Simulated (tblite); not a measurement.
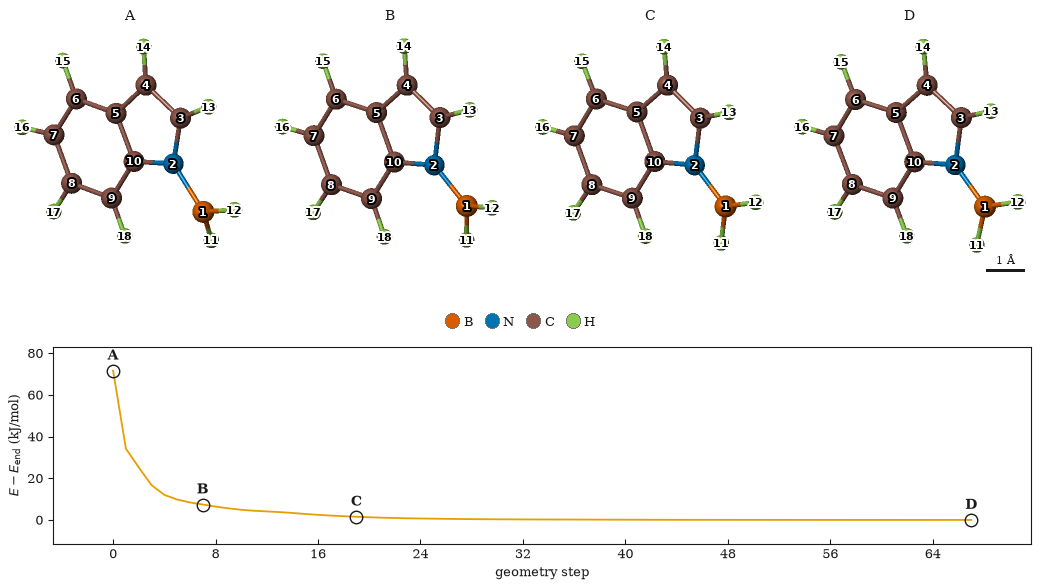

Frames of a relaxation of C₈H₈BN, marked on the history of the run. The picture is a ball-and-stick view, seen from a free direction.

Computed with GFN2-xTB geometry optimisation, gas phase in tblite. 

Q: Describe the path.

A: H11 moves most after the best rigid fit: 0.53 Å. Largest moves by element: H 0.53 Å, B 0.16 Å, C 0.07 Å, N 0.07 Å. Among the contacts that change: B1–N2 1.552 → 1.404 Å, N2–C3 1.341 → 1.391 Å, C3–C4 1.393 → 1.350 Å, N2–C10 1.355 → 1.394 Å. Among the angles between lasting bonds that change: N2–C3–H13 127.6° → 119.3°, C4–C3–H13 122.9° → 129.1°, H11–B1–H12 115.9° → 121.8°. The energy falls by 71.6 kJ/mol in 67 geometry steps. From step 0 to 7: B1 moves most (0.21 Å), energy −64.2 kJ/mol. From step 7 to 19: H atoms move most (0.21 Å), energy −5.88 kJ/mol. From step 19 to 67: H11 moves most (0.20 Å), energy −1.52 kJ/mol.

Timing: the GFN2-xTB geometry optimisation behind this (18 atoms in its input) needed 0.36 s (wall time) on one thread of Arm Neoverse V2, with a peak memory of 0.18 GiB. The host was shared with other jobs, which can slow a run.
